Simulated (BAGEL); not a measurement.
# PBE0/def2-SVPD (density fitting with qzvpp-jkfit) run of CHN3O (SMILES c1nnon1)

Aim: the energy change on altering one bond length of CHN3O at PBE0/def2-SVPD (density fitting with qzvpp-jkfit), from 2 runs. 

Program for the calculation: BAGEL 1.2.2.

1 further run of the same task is left out (set aside as unsound or not needed).

## Step 1: The molecule

CHN3O has 6 atoms, charge 0, and is taken as a singlet. SMILES: `c1nnon1`. The coordinates come from a GFN2-xTB relaxation.

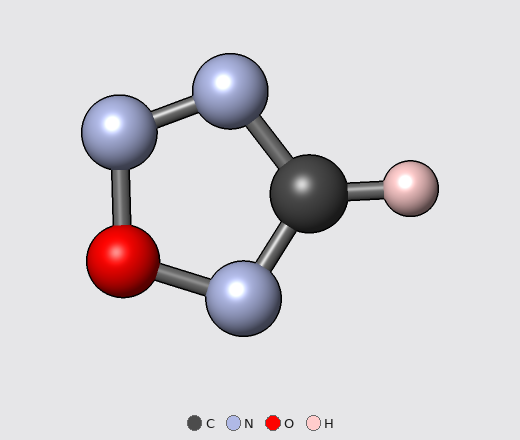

The structure, seen from a chosen angle (carbon dark grey, nitrogen light blue, oxygen red, hydrogen pink).

## Step 2: A single-point energy at PBE0/def2-SVPD (density fitting with qzvpp-jkfit)

input.json

```json
{ "bagel" : [

{
  "title" : "molecule",
  "basis" : "def2-svpd.json",
  "df_basis" : "qzvpp-jkfit",
  "angstrom" : "true",
  "geometry" : [
    { "atom" : "C", "xyz" : [    0.082870,    0.599490,    0.418470 ] },
    { "atom" : "N", "xyz" : [    0.239500,   -0.699030,    0.799790 ] },
    { "atom" : "N", "xyz" : [    0.009370,   -1.405890,   -0.200060 ] },
    { "atom" : "O", "xyz" : [   -0.297710,   -0.599990,   -1.241570 ] },
    { "atom" : "N", "xyz" : [   -0.248050,    0.664310,   -0.838840 ] },
    { "atom" : "H", "xyz" : [    0.214020,    1.441110,    1.062200 ] }
  ]
},
{ "title" : "ks", "xc_func" : "pbe0" },
{ "title" : "print", "file" : "orbitals.molden", "orbitals" : "true" }

]}
```

The basis set def2-SVPD is read from a file made from the Basis Set Exchange's data (not shown).

The run is started by

```bash
$ BAGEL_NUM_THREADS=1 BAGEL input.json > input.out
```

Log:

```text
* using 1 threads per process

  ===============================================================
  ===============================================================

  *** Geometry ***

  { "atom" : "C", "xyz" : [      0.156602,      1.132872,      0.790794 ] },
  { "atom" : "N", "xyz" : [      0.452589,     -1.320975,      1.511384 ] },
  { "atom" : "N", "xyz" : [      0.017707,     -2.656747,     -0.378059 ] },
  { "atom" : "O", "xyz" : [     -0.562590,     -1.133817,     -2.346227 ] },
  { "atom" : "N", "xyz" : [     -0.468747,      1.255364,     -1.585178 ] },
  { "atom" : "H", "xyz" : [      0.404439,      2.723303,      2.007267 ] },

  Number of auxiliary basis functions:      401

  Since a DF basis is specified, we compute 2- and 3-index integrals:
    o Being stored without compression. Storage requirement is 0.040 GB

  Number of basis functions:      111
  Number of electrons      :       36

    * METHOD: MOLECULE                             1.17

  *** Kohn-Sham DFT ***

    * Removing 12315 points whose weight is below 1.00e-10
    * Grid points: 77121

  === Nuclear Repulsion ===
   167.9705921777

       - DIIS with orbital gradients will be used.

  === KS iteration (pbe0 / def2-svpd.json) ===
      0       -247.76169698          0.14399896           1.28
      1       -209.72110354          0.20290165           1.19
      2       -236.10749303          0.19917175           1.53
      3       -271.36597217          0.07773798           1.33
      4       -271.86708803          0.08921034           1.23
      5       -277.07564199          0.02863687           1.69
      6       -277.11009968          0.02904609           1.56
      7       -277.54720809          0.00761009           1.65
      8       -277.56472645          0.00494447           1.74
      9       -277.57627247          0.00197025           1.55
     10       -277.57798515          0.00074747           1.33
     11       -277.57823412          0.00027436           1.42
     12       -277.57827377          0.00008944           1.58
     13       -277.57827767          0.00002098           1.91
     14       -277.57827785          0.00001139           1.73
     15       -277.57827790          0.00000602           1.29
     16       -277.57827792          0.00000149           1.02
     17       -277.57827792          0.00000102           1.13
     18       -277.57827792          0.00000042           1.61
     19       -277.57827792          0.00000011           1.37
     20       -277.57827792          0.00000005           1.53
     21       -277.57827792          0.00000002           1.42
     22       -277.57827792          0.00000002           1.27
     23       -277.57827792          0.00000000           1.25
    * SCF iteration converged.

    * Permanent dipole moment:
           (   -0.076476,    -0.683338,    -0.407991) a.u.

    * METHOD: KS                                  36.93

    * METHOD: PRINT                                0.05

  ===============================================================
```

It took 39 s on 1 thread of Intel Xeon at 2.50GHz (Skylake/Cascade Lake), shared host; peak memory 0.4 GiB.

## Step 3: The distorted shape at the same level

input.json

```json
{ "bagel": [

{
  "title": "molecule",
  "basis": "def2-svpd.json",
  "df_basis": "qzvpp-jkfit",
  "angstrom": "true",
  "geometry": [
    { "atom": "C", "xyz": [    0.017295,    0.178680,    0.096605 ] },
    { "atom": "N", "xyz": [    0.173925,   -1.119840,    0.477925 ] },
    { "atom": "N", "xyz": [   -0.056205,   -1.826700,   -0.521925 ] },
    { "atom": "O", "xyz": [   -0.363285,   -1.020800,   -1.563435 ] },
    { "atom": "N", "xyz": [   -0.313625,    0.243500,   -1.160705 ] },
    { "atom": "H", "xyz": [    0.214020,    1.441110,    1.062200 ] }
  ]
},
{ "title": "ks", "xc_func": "pbe0" },
{ "title": "print", "file": "orbitals.molden", "orbitals": "true" }

]}
```

The basis set def2-SVPD is read from a file made from the Basis Set Exchange's data (not shown).

The run is started by

```bash
$ BAGEL_NUM_THREADS=1 BAGEL input.json > input.out
```

Log:

```text
* using 1 threads per process

  ===============================================================
  ===============================================================

  *** Geometry ***

  { "atom" : "C", "xyz" : [      0.032683,      0.337656,      0.182557 ] },
  { "atom" : "N", "xyz" : [      0.328671,     -2.116191,      0.903147 ] },
  { "atom" : "N", "xyz" : [     -0.106212,     -3.451963,     -0.986295 ] },
  { "atom" : "O", "xyz" : [     -0.686509,     -1.929032,     -2.954464 ] },
  { "atom" : "N", "xyz" : [     -0.592665,      0.460148,     -2.193415 ] },
  { "atom" : "H", "xyz" : [      0.404439,      2.723303,      2.007267 ] },

  Number of auxiliary basis functions:      401

  Since a DF basis is specified, we compute 2- and 3-index integrals:
    o Being stored without compression. Storage requirement is 0.040 GB

  Number of basis functions:      111
  Number of electrons      :       36

    * METHOD: MOLECULE                             0.80

  *** Kohn-Sham DFT ***

    * Removing 11726 points whose weight is below 1.00e-10
    * Grid points: 77710

  === Nuclear Repulsion ===
   165.9826050761

       - DIIS with orbital gradients will be used.

  === KS iteration (pbe0 / def2-svpd.json) ===
      0       -248.04006354          0.14234909           0.97
      1       -209.65086207          0.19067980           1.02
      2       -237.57931800          0.19483726           0.95
      3       -271.91477394          0.07288851           0.97
      4       -271.74660710          0.08751936           0.91
      5       -276.92782930          0.02957375           0.92
      6       -277.10456878          0.02620164           0.89
      7       -277.44915851          0.00922107           0.76
      8       -277.48826831          0.00404086           0.87
      9       -277.49350866          0.00269801           1.17
     10       -277.49767107          0.00045614           0.82
     11       -277.49769718          0.00039498           0.96
     12       -277.49775018          0.00024164           1.18
     13       -277.49778373          0.00001262           1.01
     14       -277.49778382          0.00000340           1.18
     15       -277.49778382          0.00000375           0.93
     16       -277.49778383          0.00000114           0.88
     17       -277.49778383          0.00000068           1.09
     18       -277.49778383          0.00000014           0.83
     19       -277.49778383          0.00000009           0.77
     20       -277.49778383          0.00000003           0.76
     21       -277.49778383          0.00000001           0.76
     22       -277.49778383          0.00000001           0.77
    * SCF iteration converged.

    * Permanent dipole moment:
           (   -0.089208,    -0.742994,    -0.466725) a.u.

    * METHOD: KS                                  22.97

    * METHOD: PRINT                                0.03

  ===============================================================
```

Wall time 25 s (1 thread of Intel Xeon at 2.50GHz (Skylake/Cascade Lake), shared host); peak memory 0.4 GiB.

## Step 4: Summary of results

At PBE0/def2-SVPD (density fitting with qzvpp-jkfit):

| quantity | value |
| --- | --- |
| first shape: total energy | -277.57828 Eh |
| first shape: dipole moment | 2.03 D |
| first shape: HOMO energy | -9.65 eV |
| first shape: LUMO energy | -2.20 eV |
| first shape: HOMO–LUMO gap | 7.45 eV |
| distorted shape: total energy | -277.49778 Eh |
| distorted shape: dipole moment | 2.24 D |
| distorted shape: HOMO energy | -9.66 eV |
| distorted shape: LUMO energy | -2.18 eV |
| distorted shape: HOMO–LUMO gap | 7.48 eV |
| energy change with the C1–H6 bond stretched from 1.068 to 1.602 Å | 2.190 eV |

With the C1–H6 bond stretched from 1.068 to 1.602 Å the energy rises by 2.19 eV (51 kcal/mol). The first shape isn't relaxed at this level, so the change isn't measured from a minimum.
